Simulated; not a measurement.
**C₃H₄FNO: density, localisation and related maps**

Input

```
crystal:
  periodic: [false, false, false]
  atoms:
    - { symbol: "N", position_ang: [0.6366, -1.4549, 0.6006] }
    - { symbol: C, position_ang: [0.5705, -0.1701, -0.1787] }
    - { symbol: C, position_ang: [-0.1227, 0.9275, 0.5589] }
    - { symbol: C, position_ang: [-0.8335, 1.8677, 0.0799] }
    - { symbol: F, position_ang: [-1.1483, 1.9274, -1.2563] }
    - { symbol: O, position_ang: [-1.4269, 0.881, 0.8791] }
    - { symbol: H, position_ang: [0.69344, 0.45614, 1.10648] }
    - { symbol: H, position_ang: [1.0506, -2.1274, 0.0181] }
    - { symbol: H, position_ang: [0.0917, -0.3261, -1.1019] }
    - { symbol: H, position_ang: [1.6127, 0.1249, -0.3565] }
basis:
  gaussian: { orbitals: def2-SVP }
hamiltonian:
  xc: blyp
  dispersion: d4
relax:
  f_tol: 0.02
  max_steps: 50
output:
  orbitals: {}
```

Launched as:

```sh
dft run input.yaml --threads 2 --pin off --max-ram 3072MiB --backend cpu --events-out ev --progress --plain --runs-dir out
```

The fields are those of the run's last geometry, not of the input's.

The calculation used RKS BLYP-D4/def2-SVP.

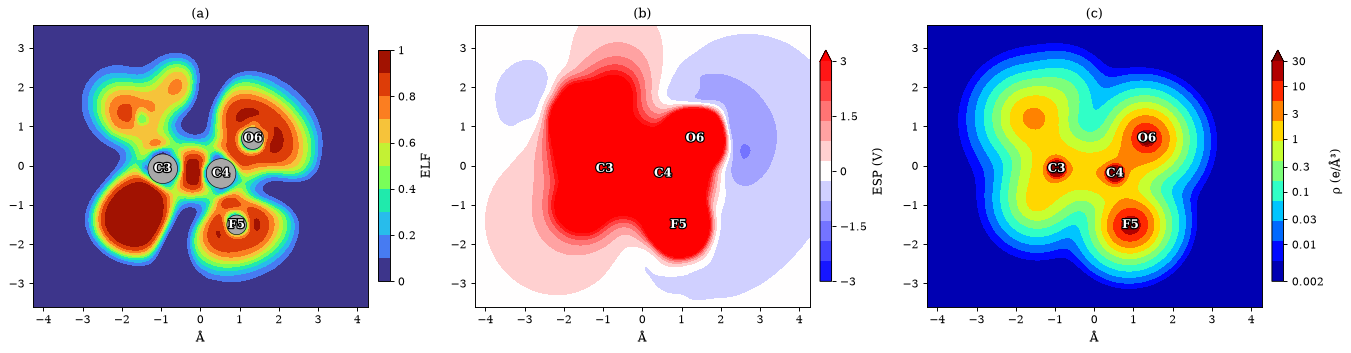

Figure 1. (a) ELF; (b) electrostatic potential; (c) total electron density on the plane of atoms F5, C4 and O6. Grey discs cover the atomic cores in the ELF map.

Question: Read the bonding off the picture.

Answer:
- The plane passes through C, F and O nuclei.
- C–O (1.20 Å): ρ at the midpoint is about 3.4 e/Å³; the ELF peaks at about 0.85 between the atoms: a short, multiple covalent bond.
- C–F (1.37 Å): the density is about 2.1 e/Å³ at the midpoint, with its minimum of 1.7 e/Å³ about 0.5 Å from C; the ELF peaks at about 0.80 between the atoms (a polar covalent bond).
- C–C (1.49 Å): the density is about 1.8 e/Å³ at the midpoint; the ELF peaks at about 0.95 between the atoms: localised, covalent bonding.
- The ELF also peaks beside F5 and O6, away from the bonds: lone-pair regions.
- In this plane, outside the dense part of the molecule, the potential is most negative (−1.4 V) near O6.

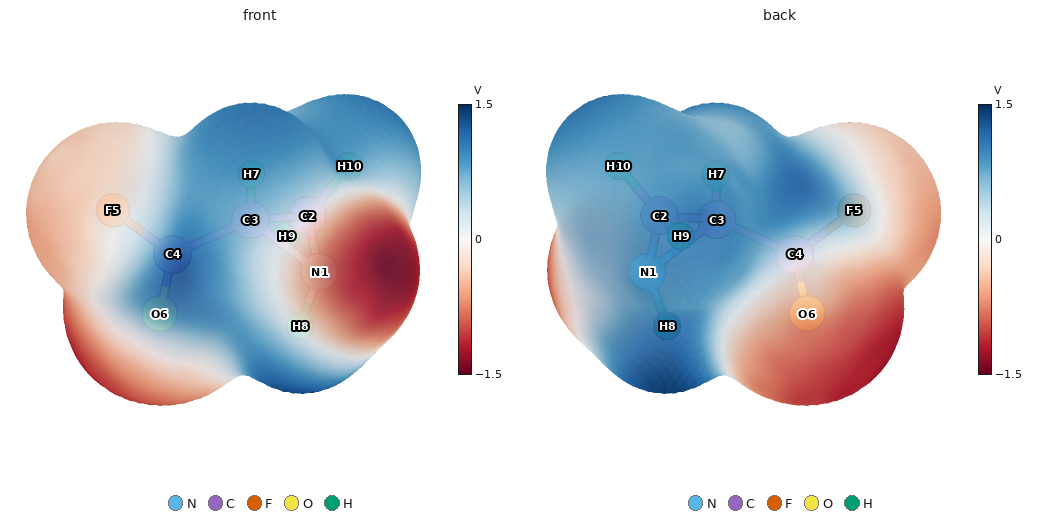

Figure 2. The electrostatic potential painted on the density surface at 0.002 e/bohr³, seen from the front and from behind; the colour scale runs from red (negative) to blue (positive).

Question: Describe the electrostatic potential map.

Answer: The most negative region (about −1.4 V) lies over N1, the most positive (about +1.4 V) over H8. N1 is a likely acceptor of a hydrogen bond.

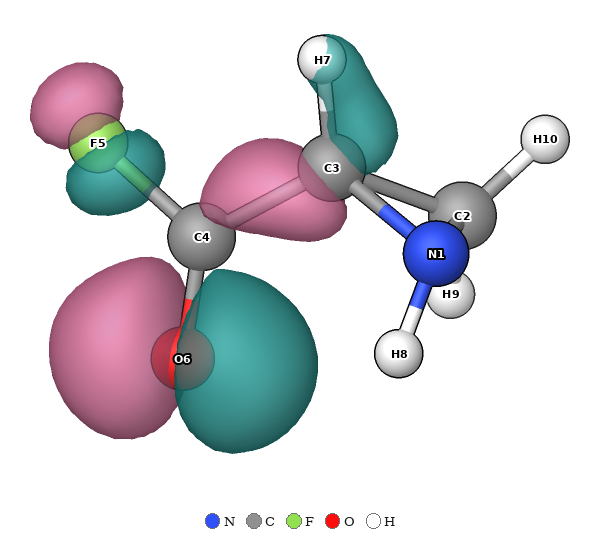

Figure 3. The HOMO−1 at ±0.15 Å⁻³ᐟ² (teal and pink are the two phases), seen at a tilt.

Question: Describe this orbital and give its energy.

Answer: By Hirshfeld shares it lies mainly on O6 (about 70 %), C4 (about 10 %), F5 (about 10 %) and C3 (about 5 %); largely a lone pair of O6. Its energy is −7.22 eV.

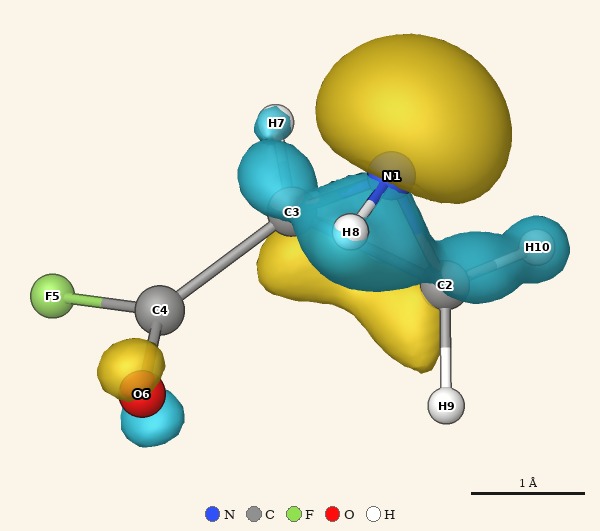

Figure 4. The HOMO at ±0.2 Å⁻³ᐟ² (yellow and cyan are the two phases), seen at an oblique angle.

Question: What is the character of this orbital?

Answer: Its weight (Hirshfeld) is mainly on N1 (about 60 %), C2 (about 10 %) and C3 (about 10 %). Its energy is −6.20 eV.

Run time: the BLYP-D4/def2-SVP relaxation behind this (10 atoms in its input) took 50 s (wall time) on 2 threads of Intel Xeon Platinum 8488C (Sapphire Rapids), with a peak memory of 0.22 GiB. The host was shared, so the time is rough. The program was a development build.
